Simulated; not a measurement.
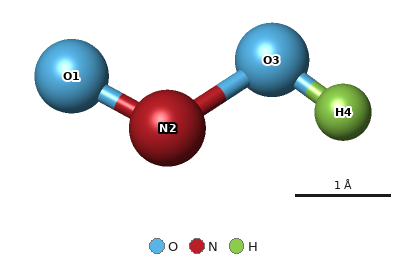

**Figure 1.** The structure (ball-and-stick view, seen at a tilt; atoms are numbered from 1 in the order of the input). Bond lengths as drawn: H–O 0.97 Å and N–O 1.18 to 1.41 Å.

**Frequency calculation, with input and output: NHO₂**

The run: frequency calculation of NHO₂ (nitrous acid), SMILES O=NO. Method and program: CCSD/cc-pVDZ, RHF.

The geometry was optimised with CCSD/cc-pVDZ. Figures and captions count atoms from 1; the log counts them from 0 in places.

Input file:
```yaml
crystal:
  periodic: [false, false, false]
  atoms:
    - symbol: O
      position_ang: [0.415054, 0.050025, 1.446378]
    - symbol: "N"
      position_ang: [0.323633, -0.428173, 0.374698]
    - symbol: O
      position_ang: [-0.368134, 0.443050, -0.497164]
    - symbol: H
      position_ang: [-0.370543, -0.064902, -1.323912]
basis:
  gaussian: {orbitals: cc-pVDZ}
correlation: {method: ccsd}
accuracy: high
scf: {omitted_lower_state_checks: [cluster_reference]}
phonons: {temperatures: {t_min: 298.15, t_max: 298.15, t_step: 1}}
```

Launched with:
```bash
dft run run.yaml --threads 1 --pin off --max-ram 3480MiB --events-out events.jsonl --progress --plain --runs-dir runs
```

Output:
```
Functional definition: HF
  name "HF"
  exchange = exact_x
  correlation = 0
these checks for a lower state are left out or cut short: cluster_reference
1024 factors; integrals over basis functions are off by at most 1.7e-9 eV
mean field evaluation 1: about -5566.2607 eV, gradient 3.8e1 eV
mean field evaluation 2: about -5566.2614 eV, gradient 3.8e1 eV
mean field evaluation 4: about -5568.9052 eV, gradient 3.5e0 eV
mean field evaluation 8: about -5568.9846 eV, gradient 1.0e-1 eV
mean field -5568.98456698 eV, -204.6564080432 hartree, gradient 6.4e-8 eV, S^2 0.000000; 0 other end points of the search recorded, 0 dependent functions left out; unrestricted orbitals would lower it
3 core orbitals not correlated: weight in the atoms' cores, before any rotation towards them, 1.000 or more for the frozen orbitals, at most 0.000 for the correlated occupied ones
reference -5568.98456698 eV, -204.6564080432 hartree; 9, 9 occupied and 35, 35 virtual orbitals, 1024 factors
second order -14.82807527 eV of doubles, -0.00000000 eV of singles
cycle   1  -14.38397636 eV  change    4.4e-1 eV  update   1.2e-1
cycle   2  -14.87572216 eV  change   -4.9e-1 eV  update   4.0e-2
cycle   3  -15.02824999 eV  change   -1.5e-1 eV  update   2.2e-2
cycle   4  -15.01459125 eV  change    1.4e-2 eV  update   7.2e-3
cycle   5  -15.01442935 eV  change    1.6e-4 eV  update   4.2e-3
cycle   6  -15.01585283 eV  change   -1.4e-3 eV  update   1.6e-3
cycle   7  -15.01498033 eV  change    8.7e-4 eV  update   8.9e-4
cycle   8  -15.01466458 eV  change    3.2e-4 eV  update   2.8e-4
cycle   9  -15.01482513 eV  change   -1.6e-4 eV  update   1.0e-4
cycle  10  -15.01485082 eV  change   -2.6e-5 eV  update   2.8e-5
cycle  11  -15.01485822 eV  change   -7.4e-6 eV  update   1.1e-5
cycle  12  -15.01486647 eV  change   -8.3e-6 eV  update   4.1e-6
cycle  13  -15.01486622 eV  change    2.5e-7 eV  update   1.6e-6
cycle  14  -15.01486788 eV  change   -1.7e-6 eV  update   5.6e-7
cycle  15  -15.01486801 eV  change   -1.3e-7 eV  update   1.9e-7
cycle  16  -15.01486786 eV  change    1.5e-7 eV  update   9.4e-8
cycle  17  -15.01486799 eV  change   -1.2e-7 eV  update   4.3e-8
cycle  18  -15.01486774 eV  change    2.4e-7 eV  update   1.1e-7
cycle  19  -15.01486778 eV  change   -4.0e-8 eV  update   3.2e-8
cycle  20  -15.01486776 eV  change    2.5e-8 eV  update   1.5e-8
cycle  21  -15.01486775 eV  change    2.3e-9 eV  update   5.4e-9
cycle  22  -15.01486776 eV  change   -1.4e-9 eV  update   1.9e-9
cycle  23  -15.01486776 eV  change   -1.1e-9 eV  update  6.8e-10
the calculation of the forces begins
mean field evaluation 16: about -5568.9846 eV, gradient 6.4e-8 eV
these checks for a lower state are left out or cut short: starts, cluster_reference, orbital_swaps, neighbouring_geometries, increment
1024 factors; integrals over basis functions are off by at most 1.7e-9 eV
mean field -5568.98772459 eV, -204.6565240832 hartree, gradient 2.0e-8 eV, S^2 0.000000; 0 other end points of the search recorded, 0 dependent functions left out; unrestricted orbitals would lower it
[... from here on the field's lines of each further geometry are left out, up to the last ...]
3 core orbitals not correlated: weight in the atoms' cores, before any rotation towards them, 1.000 or more for the frozen orbitals, at most 0.000 for the correlated occupied ones
reference -5568.98606410 eV, -204.6564630612 hartree; 9, 9 occupied and 35, 35 virtual orbitals, 1024 factors
second order -14.82636247 eV of doubles, -0.00000000 eV of singles
cycle   1  -14.38276866 eV  change    4.4e-1 eV  update   1.2e-1
cycle   2  -14.87426841 eV  change   -4.9e-1 eV  update   4.0e-2
cycle   3  -15.02668819 eV  change   -1.5e-1 eV  update   2.2e-2
cycle   4  -15.01302872 eV  change    1.4e-2 eV  update   7.2e-3
cycle   5  -15.01286597 eV  change    1.6e-4 eV  update   4.2e-3
cycle   6  -15.01428759 eV  change   -1.4e-3 eV  update   1.6e-3
cycle   7  -15.01341621 eV  change    8.7e-4 eV  update   8.9e-4
cycle   8  -15.01310119 eV  change    3.2e-4 eV  update   2.8e-4
cycle   9  -15.01326078 eV  change   -1.6e-4 eV  update   1.0e-4
cycle  10  -15.01328703 eV  change   -2.6e-5 eV  update   2.8e-5
cycle  11  -15.01329454 eV  change   -7.5e-6 eV  update   1.1e-5
cycle  12  -15.01330296 eV  change   -8.4e-6 eV  update   4.1e-6
cycle  13  -15.01330248 eV  change    4.8e-7 eV  update   1.6e-6
cycle  14  -15.01330432 eV  change   -1.8e-6 eV  update   5.6e-7
cycle  15  -15.01330427 eV  change    5.3e-8 eV  update   1.9e-7
cycle  16  -15.01330423 eV  change    3.4e-8 eV  update   8.8e-8
cycle  17  -15.01330425 eV  change   -2.2e-8 eV  update   5.1e-8
cycle  18  -15.01330424 eV  change    8.6e-9 eV  update   3.6e-8
cycle  19  -15.01330427 eV  change   -2.5e-8 eV  update   1.3e-7
cycle  20  -15.01330434 eV  change   -6.8e-8 eV  update   4.1e-8
cycle  21  -15.01330431 eV  change    2.5e-8 eV  update   1.9e-8
cycle  22  -15.01330432 eV  change   -7.0e-9 eV  update   1.1e-8
cycle  23  -15.01330432 eV  change    4.9e-9 eV  update   6.7e-9
cycle  24  -15.01330432 eV  change   -1.2e-9 eV  update   3.6e-9
cycle  25  -15.01330432 eV  change   5.0e-10 eV  update   1.8e-9
the calculation of the forces begins
these checks for a lower state are left out or cut short: starts, cluster_reference, orbital_swaps, neighbouring_geometries, increment
1024 factors; integrals over basis functions are off by at most 1.7e-9 eV
mean field evaluation 160: about -5568.9829 eV, gradient 2.0e-2 eV
mean field -5568.98293158 eV, -204.6563479435 hartree, gradient 2.5e-8 eV, S^2 0.000000; 0 other end points of the search recorded, 0 dependent functions left out; unrestricted orbitals would lower it
3 core orbitals not correlated: weight in the atoms' cores, before any rotation towards them, 1.000 or more for the frozen orbitals, at most 0.000 for the correlated occupied ones
reference -5568.98293158 eV, -204.6563479435 hartree; 9, 9 occupied and 35, 35 virtual orbitals, 1024 factors
second order -14.82979424 eV of doubles, -0.00000000 eV of singles
cycle   1  -14.38518786 eV  change    4.4e-1 eV  update   1.2e-1
cycle   2  -14.87718077 eV  change   -4.9e-1 eV  update   4.0e-2
cycle   3  -15.02981542 eV  change   -1.5e-1 eV  update   2.2e-2
cycle   4  -15.01615892 eV  change    1.4e-2 eV  update   7.2e-3
cycle   5  -15.01599797 eV  change    1.6e-4 eV  update   4.2e-3
cycle   6  -15.01742407 eV  change   -1.4e-3 eV  update   1.6e-3
cycle   7  -15.01654894 eV  change    8.8e-4 eV  update   8.9e-4
cycle   8  -15.01623416 eV  change    3.1e-4 eV  update   2.8e-4
cycle   9  -15.01639375 eV  change   -1.6e-4 eV  update   1.0e-4
cycle  10  -15.01642049 eV  change   -2.7e-5 eV  update   2.8e-5
cycle  11  -15.01642733 eV  change   -6.8e-6 eV  update   1.1e-5
cycle  12  -15.01643598 eV  change   -8.6e-6 eV  update   4.2e-6
cycle  13  -15.01643515 eV  change    8.3e-7 eV  update   1.6e-6
cycle  14  -15.01643738 eV  change   -2.2e-6 eV  update   5.8e-7
cycle  15  -15.01643715 eV  change    2.3e-7 eV  update   2.0e-7
cycle  16  -15.01643722 eV  change   -6.8e-8 eV  update   9.6e-8
cycle  17  -15.01643724 eV  change   -2.1e-8 eV  update   5.0e-8
cycle  18  -15.01643722 eV  change    1.8e-8 eV  update   3.9e-8
cycle  19  -15.01643716 eV  change    5.7e-8 eV  update   1.1e-7
cycle  20  -15.01643721 eV  change   -4.6e-8 eV  update   3.6e-8
cycle  21  -15.01643718 eV  change    2.8e-8 eV  update   1.8e-8
cycle  22  -15.01643719 eV  change   -4.2e-9 eV  update   1.0e-8
cycle  23  -15.01643718 eV  change    5.1e-9 eV  update   6.0e-9
cycle  24  -15.01643719 eV  change   -4.2e-9 eV  update   3.5e-9
cycle  25  -15.01643718 eV  change    2.0e-9 eV  update   1.5e-9
the calculation of the forces begins
Total energy: -5583.99943474 eV, -205.2081942558 hartree
Atom 0 at     0.415054     0.050025     1.446378 Å, force     0.000012    -0.000014     0.000018 eV/Å
Atom 1 at     0.323633    -0.428173     0.374698 Å, force     0.000012     0.000015     0.000063 eV/Å
Atom 2 at    -0.368134     0.443050    -0.497164 Å, force     0.000005    -0.000030    -0.000030 eV/Å
Atom 3 at    -0.370543    -0.064902    -1.323912 Å, force    -0.000029     0.000028    -0.000052 eV/Å
Dipole moment:    -0.030397    -0.176871    -0.385140 e Å
Vibrations: 564.20 663.77 889.11 1351.49 1800.06 3815.14 cm⁻¹, zero-point energy 0.563122 eV
Checks for a lower state left out: cluster_reference
```

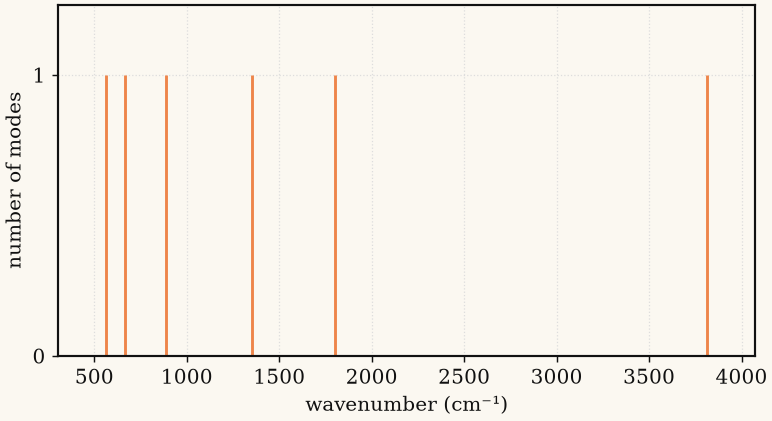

**Figure 2.** Harmonic vibrational wavenumbers from the force constants; neighbouring modes closer than 15 cm⁻¹ are counted in one stick. 6 modes from 564 to 3815 cm⁻¹, none imaginary.

Results in brief:

```csv
quantity,value
outcome,converged
total energy,−205.208194 hartree
SCF energy,−204.656408 hartree
MP2 energy,−205.201330 hartree
CCSD energy,−205.208194 hartree
correlation energy,−0.551786 hartree
basis functions,47
largest force,0.000 eV/Å
T1 diagnostic,0.021
SCF solution under orbital rotations,stable within restricted orbitals
zero-point energy,0.020694 hartree
"wavenumbers, lowest and highest",564 and 3815 cm⁻¹
hardware,"1 thread of Arm Neoverse V2, 24 GiB of memory available, shared host"
wall time,62 s
peak memory,0.19 GiB
```
